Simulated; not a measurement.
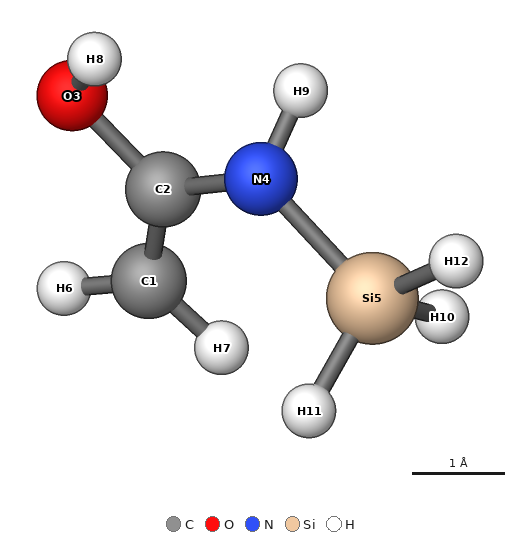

**Figure 1.** The input geometry (ball-and-stick view, seen at a tilt; atoms are numbered from 1 in the order of the input).

## C$_{2}$H$_{7}$NOSi: molecular dynamics (part 1 of 4)

C$_{2}$H$_{7}$NOSi, SMILES C=C(O)N[SiH3], computed with RKS revPBE-D4/STO-3G.

It belongs to a series of runs on one base structure; here: dynamics from the start. Figures and captions count atoms from 1; the log counts them from 0 in places.

The input:
```yaml
crystal:
  periodic: [false, false, false]
  atoms:
    - { symbol: C, position_ang: [-1.478873, 0.707234, 0.403876] }
    - { symbol: C, position_ang: [-0.62454, -0.280157, 0.799105] }
    - { symbol: O, position_ang: [-0.993122, -1.159059, 1.870177] }
    - { symbol: "N", position_ang: [0.647849, -0.622979, 0.17972] }
    - { symbol: Si, position_ang: [1.162496, 0.255962, -1.291531] }
    - { symbol: H, position_ang: [-2.486701, 0.776492, 0.832215] }
    - { symbol: H, position_ang: [-1.179883, 1.467684, -0.327619] }
    - { symbol: H, position_ang: [-0.316476, -1.935433, 1.72148] }
    - { symbol: H, position_ang: [1.404716, -0.667908, 0.919484] }
    - { symbol: H, position_ang: [1.319484, 1.696659, -1.087864] }
    - { symbol: H, position_ang: [0.168152, 0.017406, -2.326979] }
    - { symbol: H, position_ang: [2.453697, -0.311202, -1.658164] }
basis:
  gaussian: { orbitals: STO-3G }
hamiltonian:
  xc: revpbe
  dispersion: d4
md:
  timestep: 0.5
  n_steps: 400
  ensemble: nvt_nose_hoover
  temperature: 400.0
  initial_velocities: maxwell_boltzmann
  seed: 570316
  nose_hoover: { tau: 50.0, chain_length: 3 }
scf:
  lower_state_search: "off"
```

Run as:
```bash
dft run input.yaml --threads 1 --pin off --max-ram 2048MiB --backend cpu --events-out ev --progress --plain --runs-dir out
```

What the program printed:
```
Engine: dft, aarch64-unknown-linux-gnu
Functional definition: revPBE
  parameter kappa = 1.245
  parameter beta = 0.06672455060314922
  exchange = pbe_x(kappa = kappa, mu = beta*pi^2/3)
  correlation = pbe_c(beta = beta)
these checks for a lower state are left out or cut short: stability, starts, cluster_reference, orbital_swaps, neighbouring_geometries, increment
526 factors; integrals over basis functions are off by at most 1.3e-5 eV
mean field evaluation 1: about -13431.3031 eV, gradient 2.9e1 eV
mean field evaluation 2: about -13427.3891 eV, gradient 4.5e1 eV
mean field evaluation 4: about -13433.8099 eV, gradient 3.0e0 eV
mean field evaluation 8: about -13433.7134 eV, gradient 4.1e-2 eV
mean field evaluation 16: about -13433.7134 eV, gradient 3.2e-6 eV
mean field -13433.71336286 eV, -493.6798603870 hartree, gradient 3.2e-6 eV, S^2 0.000000; 0 other end points of the search recorded, 0 dependent functions left out
the calculation of the forces begins
reference -13433.71339247 eV, -493.6798614751 hartree; 24, 24 occupied and 12, 12 virtual orbitals, 526 factors
md step     0: t =     0.00 fs  T =   400.0 K  F+E_penalty+E_count = -13434.51446037 eV  E_kin = 0.517040 eV  conserved = -13433.99742038 eV  (14 SCF iters)
these checks for a lower state are left out or cut short: stability, starts, cluster_reference, orbital_swaps, neighbouring_geometries, increment
526 factors; integrals over basis functions are off by at most 1.4e-5 eV
mean field -13433.70118454 eV, -493.6794128423 hartree, gradient 2.5e-6 eV, S^2 0.000000; 0 other end points of the search recorded, 0 dependent functions left out
the calculation of the forces begins
reference -13433.70121425 eV, -493.6794139338 hartree; 24, 24 occupied and 12, 12 virtual orbitals, 526 factors
md step     1: t =     0.50 fs  T =   390.2 K  F+E_penalty+E_count = -13434.50148811 eV  E_kin = 0.504327 eV  conserved = -13433.99716190 eV  (21 SCF iters, 3 dispersion substeps)
[... from here on the SCF iterations and repeated set-up lines of each step are left out, up to the last step ...]
md step     2: t =     1.00 fs  T =   363.4 K  F+E_penalty+E_count = -13434.46623369 eV  E_kin = 0.469738 eV  conserved = -13433.99649926 eV  (21 SCF iters, 3 dispersion substeps)
md step     3: t =     1.50 fs  T =   327.4 K  F+E_penalty+E_count = -13434.41890828 eV  E_kin = 0.423251 eV  conserved = -13433.99567153 eV  (21 SCF iters, 3 dispersion substeps)
md step     4: t =     2.00 fs  T =   291.9 K  F+E_penalty+E_count = -13434.37224589 eV  E_kin = 0.377279 eV  conserved = -13433.99500605 eV  (21 SCF iters, 3 dispersion substeps)
md step     5: t =     2.50 fs  T =   264.5 K  F+E_penalty+E_count = -13434.33653088 eV  E_kin = 0.341869 eV  conserved = -13433.99474256 eV  (21 SCF iters, 3 dispersion substeps)
md step     6: t =     3.00 fs  T =   248.5 K  F+E_penalty+E_count = -13434.31597159 eV  E_kin = 0.321213 eV  conserved = -13433.99489913 eV  (20 SCF iters, 3 dispersion substeps)
md step     7: t =     3.50 fs  T =   242.4 K  F+E_penalty+E_count = -13434.30835259 eV  E_kin = 0.313278 eV  conserved = -13433.99529653 eV  (21 SCF iters, 3 dispersion substeps)
md step     8: t =     4.00 fs  T =   241.6 K  F+E_penalty+E_count = -13434.30765039 eV  E_kin = 0.312276 eV  conserved = -13433.99570230 eV  (21 SCF iters, 3 dispersion substeps)
md step     9: t =     4.50 fs  T =   241.4 K  F+E_penalty+E_count = -13434.30753577 eV  E_kin = 0.312029 eV  conserved = -13433.99596452 eV  (21 SCF iters, 3 dispersion substeps)
md step    10: t =     5.00 fs  T =   238.5 K  F+E_penalty+E_count = -13434.30378477 eV  E_kin = 0.308349 eV  conserved = -13433.99604656 eV  (21 SCF iters, 3 dispersion substeps)
md step    11: t =     5.50 fs  T =   231.9 K  F+E_penalty+E_count = -13434.29496122 eV  E_kin = 0.299757 eV  conserved = -13433.99599110 eV  (22 SCF iters, 3 dispersion substeps)
md step    12: t =     6.00 fs  T =   222.0 K  F+E_penalty+E_count = -13434.28184060 eV  E_kin = 0.286955 eV  conserved = -13433.99586602 eV  (22 SCF iters, 3 dispersion substeps)
md step    13: t =     6.50 fs  T =   210.3 K  F+E_penalty+E_count = -13434.26636889 eV  E_kin = 0.271828 eV  conserved = -13433.99573134 eV  (21 SCF iters, 3 dispersion substeps)
md step    14: t =     7.00 fs  T =   198.4 K  F+E_penalty+E_count = -13434.25071160 eV  E_kin = 0.256502 eV  conserved = -13433.99562446 eV  (21 SCF iters, 3 dispersion substeps)
md step    15: t =     7.50 fs  T =   187.8 K  F+E_penalty+E_count = -13434.23662567 eV  E_kin = 0.242714 eV  conserved = -13433.99556256 eV  (21 SCF iters, 3 dispersion substeps)
md step    16: t =     8.00 fs  T =   179.1 K  F+E_penalty+E_count = -13434.22515353 eV  E_kin = 0.231507 eV  conserved = -13433.99554835 eV  (21 SCF iters, 3 dispersion substeps)
md step    17: t =     8.50 fs  T =   172.7 K  F+E_penalty+E_count = -13434.21657485 eV  E_kin = 0.223171 eV  conserved = -13433.99557124 eV  (21 SCF iters, 3 dispersion substeps)
md step    18: t =     9.00 fs  T =   168.2 K  F+E_penalty+E_count = -13434.21059842 eV  E_kin = 0.217446 eV  conserved = -13433.99560293 eV  (21 SCF iters, 3 dispersion substeps)
md step    19: t =     9.50 fs  T =   165.5 K  F+E_penalty+E_count = -13434.20683053 eV  E_kin = 0.213984 eV  conserved = -13433.99559989 eV  (21 SCF iters, 3 dispersion substeps)
md step    20: t =    10.00 fs  T =   164.8 K  F+E_penalty+E_count = -13434.20545110 eV  E_kin = 0.213005 eV  conserved = -13433.99552506 eV  (21 SCF iters, 3 dispersion substeps)
md step    21: t =    10.50 fs  T =   166.9 K  F+E_penalty+E_count = -13434.20771909 eV  E_kin = 0.215755 eV  conserved = -13433.99539518 eV  (21 SCF iters, 3 dispersion substeps)
md step    22: t =    11.00 fs  T =   173.4 K  F+E_penalty+E_count = -13434.21562915 eV  E_kin = 0.224138 eV  conserved = -13433.99530976 eV  (21 SCF iters, 3 dispersion substeps)
md step    23: t =    11.50 fs  T =   185.1 K  F+E_penalty+E_count = -13434.23035665 eV  E_kin = 0.239205 eV  conserved = -13433.99540651 eV  (21 SCF iters, 3 dispersion substeps)
md step    24: t =    12.00 fs  T =   200.5 K  F+E_penalty+E_count = -13434.25022132 eV  E_kin = 0.259229 eV  conserved = -13433.99574351 eV  (22 SCF iters, 3 dispersion substeps)
md step    25: t =    12.50 fs  T =   215.8 K  F+E_penalty+E_count = -13434.26987629 eV  E_kin = 0.278975 eV  conserved = -13433.99621728 eV  (22 SCF iters, 3 dispersion substeps)
md step    26: t =    13.00 fs  T =   225.3 K  F+E_penalty+E_count = -13434.28190092 eV  E_kin = 0.291235 eV  conserved = -13433.99660695 eV  (22 SCF iters, 3 dispersion substeps)
md step    27: t =    13.50 fs  T =   224.4 K  F+E_penalty+E_count = -13434.28013397 eV  E_kin = 0.290025 eV  conserved = -13433.99671418 eV  (22 SCF iters, 3 dispersion substeps)
md step    28: t =    14.00 fs  T =   211.6 K  F+E_penalty+E_count = -13434.26271360 eV  E_kin = 0.273516 eV  conserved = -13433.99647361 eV  (22 SCF iters, 3 dispersion substeps)
md step    29: t =    14.50 fs  T =   189.6 K  F+E_penalty+E_count = -13434.23315359 eV  E_kin = 0.245107 eV  conserved = -13433.99596581 eV  (22 SCF iters, 3 dispersion substeps)
md step    30: t =    15.00 fs  T =   164.3 K  F+E_penalty+E_count = -13434.19917938 eV  E_kin = 0.212331 eV  conserved = -13433.99536106 eV  (22 SCF iters, 3 dispersion substeps)
md step    31: t =    15.50 fs  T =   142.6 K  F+E_penalty+E_count = -13434.17013936 eV  E_kin = 0.184347 eV  conserved = -13433.99484321 eV  (22 SCF iters, 3 dispersion substeps)
md step    32: t =    16.00 fs  T =   130.8 K  F+E_penalty+E_count = -13434.15412004 eV  E_kin = 0.169119 eV  conserved = -13433.99455639 eV  (14 SCF iters, 3 dispersion substeps)
md step    33: t =    16.50 fs  T =   132.4 K  F+E_penalty+E_count = -13434.15564178 eV  E_kin = 0.171131 eV  conserved = -13433.99457618 eV  (14 SCF iters, 3 dispersion substeps)
md step    34: t =    17.00 fs  T =   147.1 K  F+E_penalty+E_count = -13434.17442963 eV  E_kin = 0.190162 eV  conserved = -13433.99490008 eV  (14 SCF iters, 3 dispersion substeps)
md step    35: t =    17.50 fs  T =   171.2 K  F+E_penalty+E_count = -13434.20542096 eV  E_kin = 0.221274 eV  conserved = -13433.99545241 eV  (22 SCF iters, 3 dispersion substeps)
md step    36: t =    18.00 fs  T =   198.0 K  F+E_penalty+E_count = -13434.23994853 eV  E_kin = 0.255967 eV  conserved = -13433.99609839 eV  (22 SCF iters, 3 dispersion substeps)
md step    37: t =    18.50 fs  T =   219.9 K  F+E_penalty+E_count = -13434.26790278 eV  E_kin = 0.284306 eV  conserved = -13433.99666130 eV  (22 SCF iters, 3 dispersion substeps)
md step    38: t =    19.00 fs  T =   230.3 K  F+E_penalty+E_count = -13434.28055175 eV  E_kin = 0.297709 eV  conserved = -13433.99695722 eV  (22 SCF iters, 3 dispersion substeps)
md step    39: t =    19.50 fs  T =   225.7 K  F+E_penalty+E_count = -13434.27341416 eV  E_kin = 0.291761 eV  conserved = -13433.99685914 eV  (22 SCF iters, 3 dispersion substeps)
md step    40: t =    20.00 fs  T =   207.4 K  F+E_penalty+E_count = -13434.24817302 eV  E_kin = 0.268070 eV  conserved = -13433.99637417 eV  (22 SCF iters, 3 dispersion substeps)
md step    41: t =    20.50 fs  T =   181.1 K  F+E_penalty+E_count = -13434.21247303 eV  E_kin = 0.234045 eV  conserved = -13433.99568059 eV  (22 SCF iters, 3 dispersion substeps)
md step    42: t =    21.00 fs  T =   154.9 K  F+E_penalty+E_count = -13434.17712946 eV  E_kin = 0.200198 eV  conserved = -13433.99505944 eV  (22 SCF iters, 3 dispersion substeps)
md step    43: t =    21.50 fs  T =   136.2 K  F+E_penalty+E_count = -13434.15183285 eV  E_kin = 0.176005 eV  conserved = -13433.99473894 eV  (21 SCF iters, 3 dispersion substeps)
md step    44: t =    22.00 fs  T =   128.8 K  F+E_penalty+E_count = -13434.14166788 eV  E_kin = 0.166548 eV  conserved = -13433.99476923 eV  (21 SCF iters, 3 dispersion substeps)
md step    45: t =    22.50 fs  T =   132.8 K  F+E_penalty+E_count = -13434.14626651 eV  E_kin = 0.171632 eV  conserved = -13433.99503716 eV  (21 SCF iters, 3 dispersion substeps)
md step    46: t =    23.00 fs  T =   144.9 K  F+E_penalty+E_count = -13434.16144414 eV  E_kin = 0.187295 eV  conserved = -13433.99537830 eV  (21 SCF iters, 3 dispersion substeps)
md step    47: t =    23.50 fs  T =   161.1 K  F+E_penalty+E_count = -13434.18170929 eV  E_kin = 0.208204 eV  conserved = -13433.99567294 eV  (21 SCF iters, 3 dispersion substeps)
md step    48: t =    24.00 fs  T =   177.6 K  F+E_penalty+E_count = -13434.20219156 eV  E_kin = 0.229558 eV  conserved = -13433.99586854 eV  (21 SCF iters, 3 dispersion substeps)
md step    49: t =    24.50 fs  T =   191.9 K  F+E_penalty+E_count = -13434.21955660 eV  E_kin = 0.248028 eV  conserved = -13433.99595833 eV  (22 SCF iters, 3 dispersion substeps)
md step    50: t =    25.00 fs  T =   202.7 K  F+E_penalty+E_count = -13434.23217128 eV  E_kin = 0.261949 eV  conserved = -13433.99595647 eV  (22 SCF iters, 3 dispersion substeps)
md step    51: t =    25.50 fs  T =   209.7 K  F+E_penalty+E_count = -13434.23988185 eV  E_kin = 0.271121 eV  conserved = -13433.99588916 eV  (22 SCF iters, 3 dispersion substeps)
md step    52: t =    26.00 fs  T =   213.8 K  F+E_penalty+E_count = -13434.24359357 eV  E_kin = 0.276394 eV  conserved = -13433.99578927 eV  (21 SCF iters, 3 dispersion substeps)
md step    53: t =    26.50 fs  T =   216.0 K  F+E_penalty+E_count = -13434.24474091 eV  E_kin = 0.279151 eV  conserved = -13433.99569200 eV  (22 SCF iters, 3 dispersion substeps)
md step    54: t =    27.00 fs  T =   217.2 K  F+E_penalty+E_count = -13434.24473316 eV  E_kin = 0.280763 eV  conserved = -13433.99562529 eV  (22 SCF iters, 3 dispersion substeps)
md step    55: t =    27.50 fs  T =   218.3 K  F+E_penalty+E_count = -13434.24452875 eV  E_kin = 0.282177 eV  conserved = -13433.99559643 eV  (22 SCF iters, 3 dispersion substeps)
md step    56: t =    28.00 fs  T =   219.6 K  F+E_penalty+E_count = -13434.24454495 eV  E_kin = 0.283837 eV  conserved = -13433.99558120 eV  (22 SCF iters, 3 dispersion substeps)
md step    57: t =    28.50 fs  T =   221.3 K  F+E_penalty+E_count = -13434.24505758 eV  E_kin = 0.286072 eV  conserved = -13433.99552678 eV  (22 SCF iters, 3 dispersion substeps)
md step    58: t =    29.00 fs  T =   224.2 K  F+E_penalty+E_count = -13434.24699204 eV  E_kin = 0.289859 eV  conserved = -13433.99538753 eV  (22 SCF iters, 3 dispersion substeps)
md step    59: t =    29.50 fs  T =   230.1 K  F+E_penalty+E_count = -13434.25254623 eV  E_kin = 0.297392 eV  conserved = -13433.99518501 eV  (22 SCF iters, 3 dispersion substeps)
md step    60: t =    30.00 fs  T =   241.1 K  F+E_penalty+E_count = -13434.26477614 eV  E_kin = 0.311638 eV  conserved = -13433.99503925 eV  (22 SCF iters, 3 dispersion substeps)
md step    61: t =    30.50 fs  T =   258.8 K  F+E_penalty+E_count = -13434.28572637 eV  E_kin = 0.334522 eV  conserved = -13433.99511679 eV  (21 SCF iters, 3 dispersion substeps)
md step    62: t =    31.00 fs  T =   282.1 K  F+E_penalty+E_count = -13434.31397133 eV  E_kin = 0.364594 eV  conserved = -13433.99549387 eV  (21 SCF iters, 3 dispersion substeps)
md step    63: t =    31.50 fs  T =   306.4 K  F+E_penalty+E_count = -13434.34353035 eV  E_kin = 0.396004 eV  conserved = -13433.99606408 eV  (22 SCF iters, 3 dispersion substeps)
md step    64: t =    32.00 fs  T =   325.0 K  F+E_penalty+E_count = -13434.36548922 eV  E_kin = 0.420059 eV  conserved = -13433.99658694 eV  (21 SCF iters, 3 dispersion substeps)
md step    65: t =    32.50 fs  T =   331.7 K  F+E_penalty+E_count = -13434.37163448 eV  E_kin = 0.428699 eV  conserved = -13433.99683241 eV  (21 SCF iters, 3 dispersion substeps)
md step    66: t =    33.00 fs  T =   323.3 K  F+E_penalty+E_count = -13434.35798341 eV  E_kin = 0.417932 eV  conserved = -13433.99669797 eV  (21 SCF iters, 3 dispersion substeps)
md step    67: t =    33.50 fs  T =   301.3 K  F+E_penalty+E_count = -13434.32645275 eV  E_kin = 0.389510 eV  conserved = -13433.99622675 eV  (22 SCF iters, 3 dispersion substeps)
md step    68: t =    34.00 fs  T =   271.1 K  F+E_penalty+E_count = -13434.28427229 eV  E_kin = 0.350426 eV  conserved = -13433.99556589 eV  (22 SCF iters, 3 dispersion substeps)
md step    69: t =    34.50 fs  T =   240.4 K  F+E_penalty+E_count = -13434.24173507 eV  E_kin = 0.310744 eV  conserved = -13433.99490632 eV  (21 SCF iters, 3 dispersion substeps)
md step    70: t =    35.00 fs  T =   217.1 K  F+E_penalty+E_count = -13434.20918760 eV  E_kin = 0.280656 eV  conserved = -13433.99443317 eV  (22 SCF iters, 3 dispersion substeps)
md step    71: t =    35.50 fs  T =   207.0 K  F+E_penalty+E_count = -13434.19409012 eV  E_kin = 0.267574 eV  conserved = -13433.99428088 eV  (21 SCF iters, 3 dispersion substeps)
md step    72: t =    36.00 fs  T =   212.0 K  F+E_penalty+E_count = -13434.19887569 eV  E_kin = 0.274011 eV  conserved = -13433.99449495 eV  (21 SCF iters, 3 dispersion substeps)
md step    73: t =    36.50 fs  T =   229.6 K  F+E_penalty+E_count = -13434.22018535 eV  E_kin = 0.296786 eV  conserved = -13433.99501885 eV  (22 SCF iters, 3 dispersion substeps)
md step    74: t =    37.00 fs  T =   253.6 K  F+E_penalty+E_count = -13434.24973351 eV  E_kin = 0.327851 eV  conserved = -13433.99570172 eV  (22 SCF iters, 3 dispersion substeps)
md step    75: t =    37.50 fs  T =   275.9 K  F+E_penalty+E_count = -13434.27666595 eV  E_kin = 0.356582 eV  conserved = -13433.99633410 eV  (22 SCF iters, 3 dispersion substeps)
md step    76: t =    38.00 fs  T =   288.6 K  F+E_penalty+E_count = -13434.29086255 eV  E_kin = 0.373019 eV  conserved = -13433.99670044 eV  (21 SCF iters, 3 dispersion substeps)
md step    77: t =    38.50 fs  T =   287.2 K  F+E_penalty+E_count = -13434.28631369 eV  E_kin = 0.371190 eV  conserved = -13433.99665465 eV  (22 SCF iters, 3 dispersion substeps)
md step    78: t =    39.00 fs  T =   271.8 K  F+E_penalty+E_count = -13434.26339331 eV  E_kin = 0.351334 eV  conserved = -13433.99619857 eV  (22 SCF iters, 3 dispersion substeps)
md step    79: t =    39.50 fs  T =   247.5 K  F+E_penalty+E_count = -13434.22883253 eV  E_kin = 0.319894 eV  conserved = -13433.99551493 eV  (22 SCF iters, 3 dispersion substeps)
md step    80: t =    40.00 fs  T =   221.9 K  F+E_penalty+E_count = -13434.19295130 eV  E_kin = 0.286855 eV  conserved = -13433.99489077 eV  (21 SCF iters, 3 dispersion substeps)
```

Run time: the revPBE-D4/STO-3G dynamics run behind this (12 atoms in its input) needed 11 min of wall time on one thread of Arm Neoverse V1, with a peak memory of 0.083 GiB. The host was shared, and the program was a development build.
